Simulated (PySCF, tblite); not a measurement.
# C₆H₈NPSe: geometry, infrared bands and NMR shifts

Wanted: the infrared bands and NMR shifts of C₆H₈NPSe (`N#CCP1(=[Se])CC=CC1`), by calculation.

The runs use tblite 0.8.0 and PySCF 2.14.0, with density-fitted response routines of our own; the level of theory stands in each step. All values are computed, except where a source is named. Atoms count from 0, in the outputs and in this text.

**1. The starting structure**

17 atoms, charge 0, multiplicity 1; geometry from: force field or distance geometry start.

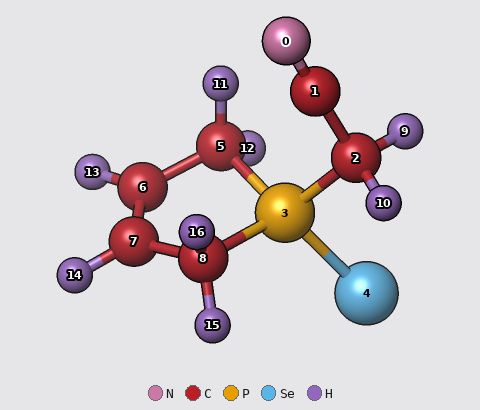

The starting geometry (nitrogen pink, carbon red, phosphorus amber, selenium blue, hydrogen purple), atoms numbered.

**2. Relaxing the molecule with GFN2-xTB**

What the job is given:

```
{"job": {"kind": "relax", "xc": "GFN2-xTB", "basis": "xTB"}, "charge": 0, "multiplicity": 1}
N      2.363900     1.855200    -1.355500
C      2.203000     0.981000    -0.661500
C      2.043400    -0.159400     0.275000
P      0.302200    -0.622300     0.461100
Se     0.543000    -2.269900     1.735800
C     -0.554700    -0.788500    -1.129300
C     -1.842400    -0.161600    -0.815100
C     -1.922200     0.571800     0.256300
C     -0.719600     0.728500     1.083500
H      2.631800    -1.015500    -0.103000
H      2.404900     0.073800     1.286000
H      0.001200    -0.263600    -1.936300
H     -0.616300    -1.878500    -1.298300
H     -2.719300    -0.329600    -1.487200
H     -2.888300     1.077700     0.549300
H     -1.006200     0.494400     2.140400
H     -0.231500     1.718500     0.989100
```

Started as:

```console
> OMP_NUM_THREADS=1 python probes_run.py task.json out
```

This one command runs all jobs of the session in turn.

Log:

```text
step      E/eV     max force
  0    -693.78209    3.489
  1    -693.80629    7.149
  2    -694.04136    1.722
  3    -694.08711    1.585
  4    -694.12261    0.507
  5    -694.15380    0.482
  6    -694.18248    0.563
  7    -694.19470    0.277
  8    -694.20364    0.250
  9    -694.21167    0.323
 10    -694.22003    0.274
 11    -694.22631    0.183
 12    -694.23029    0.117
 13    -694.23274    0.159
 14    -694.23512    0.132
 15    -694.23779    0.172
 16    -694.24029    0.152
 17    -694.24246    0.126
 18    -694.24446    0.117
 19    -694.24623    0.123
 20    -694.24755    0.113
 21    -694.24861    0.095
 22    -694.24976    0.092
 23    -694.25134    0.125
 24    -694.25325    0.150
 25    -694.25490    0.102
 26    -694.25606    0.088
 27    -694.25709    0.105
 28    -694.25832    0.130
 29    -694.25976    0.128
 30    -694.26111    0.098
 31    -694.26203    0.074
 32    -694.26261    0.058
 33    -694.26307    0.061
 34    -694.26351    0.052
 35    -694.26388    0.053
 36    -694.26415    0.036
 37    -694.26435    0.037
 38    -694.26452    0.034
 39    -694.26467    0.033
 40    -694.26478    0.025
 41    -694.26487    0.024
 42    -694.26497    0.029
 43    -694.26511    0.033
 44    -694.26525    0.033
 45    -694.26539    0.037
 46    -694.26551    0.048
 47    -694.26564    0.033
 48    -694.26586    0.035
 49    -694.26610    0.037
 50    -694.26630    0.040
 51    -694.26646    0.032
 52    -694.26664    0.038
 53    -694.26684    0.035
 54    -694.26708    0.047
 55    -694.26734    0.053
 56    -694.26765    0.049
 57    -694.26802    0.050
 58    -694.26845    0.043
 59    -694.26885    0.052
 60    -694.26923    0.050
 61    -694.26970    0.053
 62    -694.27038    0.072
 63    -694.27126    0.110
 64    -694.27210    0.107
 65    -694.27273    0.076
 66    -694.27321    0.044
 67    -694.27365    0.051
 68    -694.27407    0.092
 69    -694.27397    0.084
 70    -694.27444    0.059
 71    -694.27452    0.059
 72    -694.27461    0.024
 73    -694.27466    0.032
 74    -694.27476    0.052
 75    -694.27486    0.049
 76    -694.27494    0.035
 77    -694.27500    0.018
 78    -694.27505    0.015
 79    -694.27510    0.024
 80    -694.27516    0.033
 81    -694.27522    0.033
 82    -694.27530    0.031
 83    -694.27541    0.039
 84    -694.27559    0.047
 85    -694.27567    0.103
 86    -694.27613    0.071
 87    -694.27672    0.042
 88    -694.27640    0.109
 89    -694.27731    0.116
 90    -694.27763    0.037
 91    -694.27729    0.125
 92    -694.27821    0.043
 93    -694.27853    0.046
 94    -694.27310    0.275
 95    -694.27941    0.038
 96    -694.27992    0.033
 97    -694.27543    0.273
 98    -694.28073    0.034
 99    -694.28123    0.037
100    -694.27541    0.268
101    -694.28187    0.040
102    -694.28227    0.045
103    -694.28141    0.180
104    -694.28322    0.050
105    -694.28363    0.053
106    -694.28446    0.124
107    -694.28544    0.064
108    -694.28641    0.038
109    -694.28753    0.056
110    -694.28782    0.048
111    -694.28801    0.045
112    -694.28826    0.041
113    -694.28868    0.057
114    -694.28894    0.061
115    -694.28922    0.047
116    -694.28959    0.041
117    -694.28993    0.035
118    -694.29016    0.051
119    -694.29029    0.026
120    -694.29038    0.038
121    -694.29056    0.054
122    -694.29080    0.049
123    -694.29106    0.037
124    -694.29127    0.039
125    -694.29144    0.032
126    -694.29161    0.037
127    -694.29177    0.034
128    -694.29190    0.024
129    -694.29200    0.029
130    -694.29208    0.029
131    -694.29215    0.025
132    -694.29223    0.025
133    -694.29229    0.022
134    -694.29233    0.015
135    -694.29236    0.013
136    -694.29239    0.013
137    -694.29243    0.017
138    -694.29248    0.024
139    -694.29254    0.030
140    -694.29262    0.027
141    -694.29271    0.023
142    -694.29280    0.025
143    -694.29288    0.022
144    -694.29295    0.033
145    -694.29301    0.021
146    -694.29306    0.014
147    -694.29310    0.011
148    -694.29313    0.010
149    -694.29315    0.009
```

The steps of the relaxation: (not every step is listed)

```tsv
step	energy from step 0 (eV)	largest force (eV/Å)
0	0.0000	3.4889
1	-0.0242	7.1490
2	-0.2593	1.7219
3	-0.3050	1.5846
4	-0.3405	0.5072
5	-0.3717	0.4818
6	-0.4004	0.5632
7	-0.4126	0.2769
8	-0.4215	0.2501
21	-0.4665	0.0955
34	-0.4814	0.0518
47	-0.4835	0.0332
60	-0.4871	0.0502
73	-0.4926	0.0323
86	-0.4940	0.0707
99	-0.4991	0.0375
112	-0.5062	0.0405
125	-0.5093	0.0319
138	-0.5104	0.0239
144	-0.5109	0.0328
145	-0.5109	0.0212
146	-0.5110	0.0136
147	-0.5110	0.0114
148	-0.5110	0.0100
149	-0.5111	0.0086
```

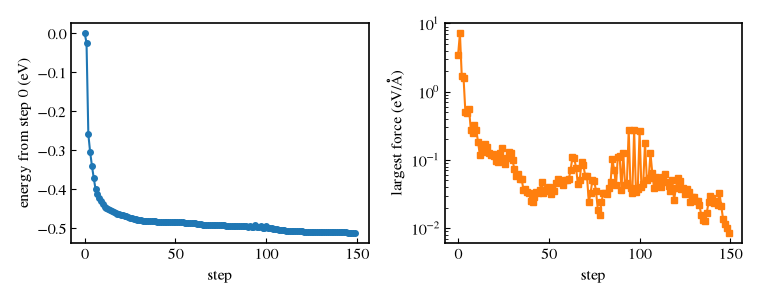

Energy and force, step by step.

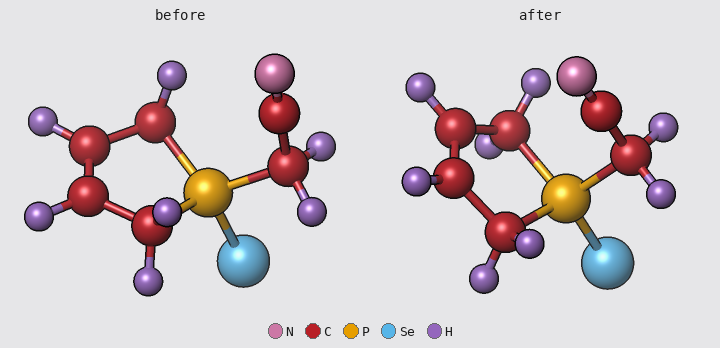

The geometry before (left) and after (right).

Close pairs (by a distance rule), those that changed most:

```tsv
bond	before (Å)	after (Å)	change (Å)
C1–C2	1.484	1.431	-0.054
C7–H14	1.129	1.078	-0.051
C2–P3	1.811	1.862	+0.051
P3–C8	1.804	1.850	+0.045
C6–H13	1.118	1.078	-0.040
P3–C5	1.814	1.849	+0.035
C5–C6	1.466	1.498	+0.032
C7–C8	1.468	1.498	+0.030
```

The final coordinates are the input of the step that follows.

**3. Harmonic vibrations with GFN2-xTB**

What the job is given:

```
{"job": {"kind": "ir", "xc": "GFN2-xTB", "basis": "xTB"}, "charge": 0, "multiplicity": 1}
N      1.396117     2.040838    -1.371672
C      1.644727     1.145234    -0.705624
C      1.930120     0.020319     0.130865
P      0.371951    -0.855857     0.652391
Se     0.753239    -2.502139     1.874010
C     -0.575160    -1.109882    -0.915054
C     -1.463452     0.093404    -0.999248
C     -1.544398     0.871597     0.066288
C     -0.739517     0.487169     1.270111
H      2.553374    -0.709992    -0.395910
H      2.450144     0.335149     1.041804
H      0.085229    -1.208837    -1.780732
H     -1.155180    -2.034920    -0.828798
H     -2.006485     0.275672    -1.912161
H     -2.159773     1.755247     0.113006
H     -1.373904     0.082906     2.065924
H     -0.174030     1.326121     1.684890
```

Log:

```text
mode    cm-1     km/mol
  1      41.3     12.42
  2      57.5      1.52
  3      92.4     13.25
  4     137.8      3.20
  5     151.4      0.69
  6     211.4      0.02
  7     216.3      4.67
  8     321.0      3.80
  9     357.6      0.01
 10     375.6      1.25
 11     447.7      0.89
 12     583.3     99.21
 13     629.5      9.86
 14     656.4      7.07
 15     708.3     98.47
 16     728.6     11.42
 17     746.3     66.49
 18     791.3      2.15
 19     824.7     30.43
 20     841.1     51.78
 21     885.6      0.00
 22     981.2      4.21
 23     992.2     24.14
 24     997.9      9.64
 25    1037.2      0.20
 26    1056.2      2.25
 27    1067.4      6.37
 28    1115.5     11.47
 29    1154.5    135.55
 30    1194.1      2.11
 31    1207.9     31.31
 32    1290.0      1.94
 33    1366.9     12.21
 34    1405.8      1.65
 35    1408.4     15.48
 36    1701.3     17.53
 37    2396.2    292.27
 38    2922.1      3.05
 39    2923.7     13.42
 40    2927.4      0.06
 41    2934.5      7.25
 42    2945.5      4.84
 43    2949.2      7.08
 44    3099.2      4.36
 45    3113.2     36.87
```

Which atoms move in the most intense modes:

```tsv
cm⁻¹	km/mol	atoms
583	99.2	P3 54 %, C8 11 %, C5 11 %
708	98.5	H13 18 %, H14 18 %, C2 15 %, P3 13 %
746	66.5	P3 33 %, C8 16 %, C5 16 %, C2 15 %
841	51.8	H15 12 %, H12 12 %, C8 11 %, C5 11 %
1154	135.6	C2 38 %, H10 28 %, H9 28 %
1208	31.3	C5 17 %, C8 16 %, H13 13 %, H14 13 %
2396	292.3	C1 60 %, N0 39 %
3113	36.9	H13 49 %, H14 43 %
```

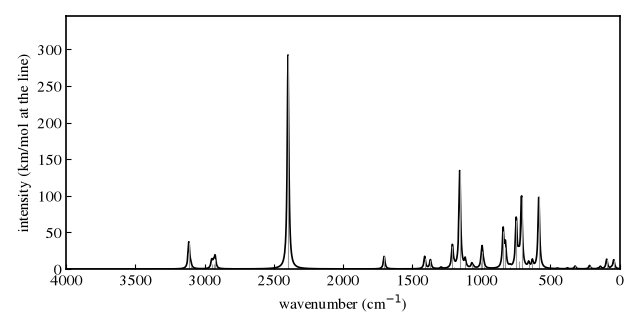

The infrared spectrum from these modes, unscaled. Lines are broadened to a width of 14 cm⁻¹ (Lorentzian).

**4. NMR shieldings: PBE0/pcSseg-1**

Same as in step 3 but for these lines:

```diff
@@ -1,2 +1,2 @@
-{"job": {"kind": "ir", "xc": "GFN2-xTB", "basis": "xTB"}, "charge": 0, "multiplicity": 1}
+{"job": {"kind": "nmr", "xc": "PBE0", "basis": "pcSseg-1"}, "charge": 0, "multiplicity": 1}
 N      1.396117     2.040838    -1.371672
```

With the program's defaults for keys left out, this is: GIAO PBE0/pcSseg-1 NMR shielding, non-relativistic, gas phase.

Log:

```text
coarse grid: 69720 points
cycle   1  E = -3029.9526002711  dE =  4.678e-01  |g| = 8.266e-01  |ddm| = 4.146e+00
cycle   2  E = -3029.7505733329  dE =  2.020e-01  |g| = 1.123e+00  |ddm| = 2.048e+00
cycle   3  E = -3030.0068365536  dE = -2.563e-01  |g| = 4.486e-01  |ddm| = 1.547e+00
cycle   4  E = -3030.0471394861  dE = -4.030e-02  |g| = 7.680e-02  |ddm| = 3.232e-01
cycle   5  E = -3030.0483258177  dE = -1.186e-03  |g| = 3.136e-02  |ddm| = 1.108e-01
cycle   6  E = -3030.0485445265  dE = -2.187e-04  |g| = 7.985e-03  |ddm| = 4.568e-02
cycle   7  E = -3030.0485600134  dE = -1.549e-05  |g| = 1.987e-03  |ddm| = 1.574e-02
cycle   8  E = -3030.0485612492  dE = -1.236e-06  |g| = 4.816e-04  |ddm| = 4.010e-03
final grid: 146216 points
cycle   9  E = -3030.0485531152  dE = -4.990e-09  |g| = 7.210e-04  |ddm| = 2.871e-03
cycle  10  E = -3030.0485527981  dE =  3.171e-07  |g| = 1.394e-03  |ddm| = 1.786e-03
cycle  11  E = -3030.0485532279  dE = -4.298e-07  |g| = 2.317e-04  |ddm| = 1.119e-03
cycle  12  E = -3030.0485532395  dE = -1.156e-08  |g| = 2.801e-05  |ddm| = 2.150e-04
cycle  13  E = -3030.0485532397  dE = -2.019e-10  |g| = 6.589e-06  |ddm| = 4.749e-05
converged SCF energy = -3030.0485532397

GIAO shielding tensors (ppm)
atom      isotropic    diamagn.    paramagn.     s11        s22        s33       span
  0 N      -40.599     339.675    -380.274   -205.662   -203.655    287.521    493.183
  1 C       68.026     262.043    -194.017    -44.125    -40.433    288.636    332.761
  2 C      158.556     255.662     -97.106    143.891    147.470    184.308     40.418
  3 P      261.307     963.485    -702.178    158.255    220.273    405.391    247.136
  4 Se    2088.280    2999.043    -910.763   1975.475   1982.141   2307.224    331.749
  5 C      139.958     255.599    -115.641    113.176    137.101    169.597     56.421
  6 C       49.628     256.245    -206.617    -57.671     64.143    142.411    200.081
  7 C       49.557     256.271    -206.713    -57.759     64.162    142.269    200.028
  8 C      140.127     255.607    -115.479    113.701    137.224    169.458     55.757
  9 H       28.877      28.712       0.165     24.476     28.816     33.339      8.863
 10 H       28.869      28.694       0.175     24.458     28.814     33.335      8.877
 11 H       28.635      31.989      -3.354     25.784     26.929     33.192      7.409
 12 H       28.618      30.558      -1.940     24.265     28.103     33.487      9.222
 13 H       25.571      31.336      -5.766     23.441     25.649     27.622      4.181
 14 H       25.565      31.339      -5.774     23.435     25.645     27.616      4.182
 15 H       28.624      30.541      -1.917     24.281     28.067     33.524      9.243
 16 H       28.636      31.992      -3.356     25.758     26.940     33.210      7.452
```

Wall time 39 s (1 thread of Arm Neoverse V2, shared host); peak memory 1.1 GiB.

The references, computed at this level on geometries of the same kind, shield at (ppm): ¹H TMS 31.72, ¹³C TMS 186.9, ¹⁵N NH3 267.7, ³¹P H3PO4 318.4, ⁷⁷Se Me2Se 1758. Their shielding less the atom's gives the shift. The references are single molecules in the gas phase, so shifts against H2O, NH3, PH3, H3PO4 or CFCl3 are not on the usual liquid scales and can be off by tens of ppm. Atoms listed in one row are averaged.

```tsv
atoms	environment	σ (ppm)	δ (ppm)
C6, C7	alkene CH	49.6	137.3
C1	nitrile carbon	68.0	118.9
C5, C8	allylic sp3 CH2 bonded to P	140.0	46.9
C2	sp3 CH2 bonded to P, α to a nitrile	158.6	28.4
H13, H14	hydrogen on an alkene CH	25.57	6.15
H12, H15	hydrogen on an allylic sp3 CH2 bonded to P	28.62	3.10
H11, H16	hydrogen on an allylic sp3 CH2 bonded to P	28.64	3.08
H9, H10	hydrogen on an sp3 CH2 bonded to P, α to a nitrile	28.87	2.84
N0	nitrile nitrogen	-40.6	308.3
P3	phosphorus bonded to 3 C, Se, in a 5-membered ring	261.3	57.1
Se4	selenium bonded to P	2088	-330
```

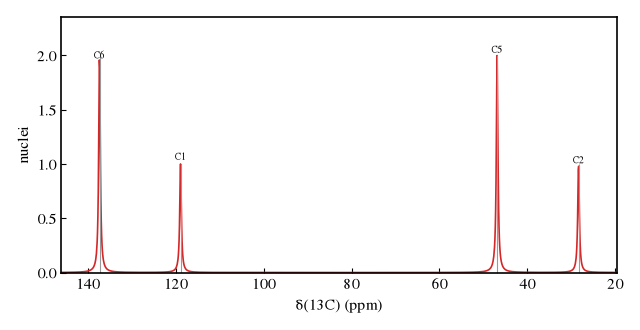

¹³C lines at the computed shifts, without couplings. Lines are broadened to a width of 0.44 ppm (Lorentzian).

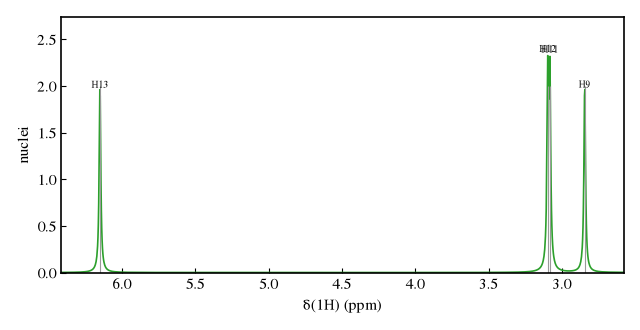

¹H lines at the computed shifts, without couplings. Lines are broadened to a width of 0.01 ppm (Lorentzian).

The run also stored atomic charges by several schemes (e):

```tsv
atoms	Mulliken	IAO	Hirshfeld	ESP fit
N0	-0.23	-0.24	-0.22	-0.53
C1	0.05	0.13	0.08	0.66
C2	-0.31	-0.51	-0.08	-0.87
P3	0.41	1.00	0.34	0.03
Se4	-0.39	-0.54	-0.31	-0.26
C5, C8	-0.33	-0.49	-0.11	-0.02
C6, C7	-0.12	-0.15	-0.04	-0.12
```

Hirshfeld charges:

N0 -0.22; C1 0.08; C2 -0.08; P3 0.34; Se4 -0.31; C5 -0.11; C6 -0.04; C7 -0.04; C8 -0.11; H9 0.08; H10 0.08; H11 0.05; H12 0.05; H13 0.06; H14 0.06; H15 0.06; H16 0.05

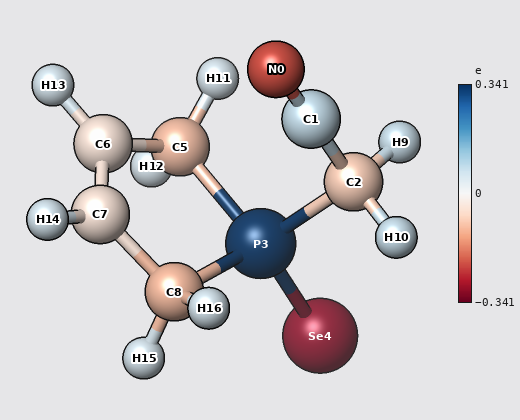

Hirshfeld charges, as colours on the atoms.

Mayer bond orders: N0–C1 3.02, C1–C2 0.99, C2–P3 0.88, P3–Se4 1.63, P3–C5 0.90, C5–C6 1.01, C6–C7 1.90, C7–C8 1.01, C8–P3 0.90.

Ring of atoms P3, C5, C6, C7, C8: NICS(0) -2.6, NICS(1) -2.9, NICS(1)zz -3.4 ppm (means of both faces).

The two faces differ (NICS(1)zz -0.7 and -6.1 ppm).

**5. What came out**

| quantity | value |
| --- | --- |
| strongest single infrared mode (GFN2-xTB) | 2396 cm⁻¹, 292 km/mol |
| zero-point energy (GFN2-xTB) | 77.2 kcal/mol |
| ¹³C shifts against TMS (PBE0/pcSseg-1, means over atoms taken as alike) | 137.3, 118.9, 46.9, 28.4 ppm |
| ¹H shifts against TMS (PBE0/pcSseg-1, means over atoms taken as alike) | 6.15, 3.10, 3.08, 2.84 ppm |
| ¹⁵N shifts against NH3 (PBE0/pcSseg-1) | 308.3 ppm |
| ³¹P shifts against H3PO4 (PBE0/pcSseg-1) | 57.1 ppm |
| ⁷⁷Se shifts against Me2Se (PBE0/pcSseg-1) | -330 ppm |

**Reading.** The optimisation took 149 steps and gained 0.511 eV; among the close pairs (by a distance rule), C1–C2 changed most, from 1.484 to 1.431 Å. All 45 modes are real, so the xTB geometry is a minimum. The strongest single mode, at 2396 cm⁻¹, moves mainly C1 and N0. Unscaled tight-binding wavenumbers are off by several per cent, some by more. Its intensities can rank the bands wrongly. C6, C7 (mean) (alkene CH) lies farthest downfield among carbon, at 137.3 ppm; an sp2 carbon of a C=C bond. The most deshielded hydrogen is H13, H14 (mean) (hydrogen on an alkene CH), at 6.15 ppm: attached to an sp2 carbon and in the plane of the double bond. At PBE0/pcSseg-1: Shielding is most anisotropic at N0 (span 493 ppm, paramagnetic term -380 ppm). Spin-orbit coupling is left out, which matters for shieldings and couplings at and beside the heavy atoms.
